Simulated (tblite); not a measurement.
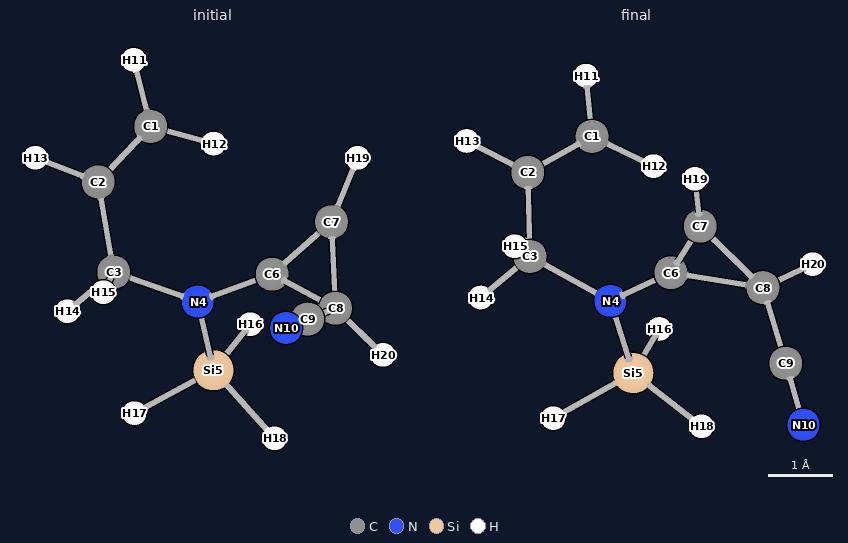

The structure of C7H10N2Si before (left) and after (right) a relaxation, at one scale.

A ball-and-stick model, seen from a free direction.

The calculation used tblite, GFN2-xTB geometry optimisation, gas phase. 

**Summarise the run.**

The largest move after the best rigid fit is that of N10, 2.56 Å. Largest moves by element: N 2.56 Å, H 2.34 Å, C 1.40 Å, Si 0.47 Å. Among the contacts that change: N4–C6 1.447 → 1.340 Å, C2–C3 1.459 → 1.502 Å, Si5–H18 1.493 → 1.456 Å, C7–C8 1.484 → 1.521 Å. Among the angles between lasting bonds that change: N4–Si5–H17 111.9° → 104.1°, H17–Si5–H18 106.7° → 114.1°, C6–C7–H19 146.5° → 153.5°. Among other motions, torsion angles change about N4–C6 by about 75°. After 162 geometry steps the energy has fallen by 82.5 kJ/mol.

Time and hardware: the GFN2-xTB geometry optimisation behind this (20 atoms in its input) took 1.5 s of wall time on one thread of Arm Neoverse V1, with a peak memory of 0.18 GiB. The host was shared with other jobs.
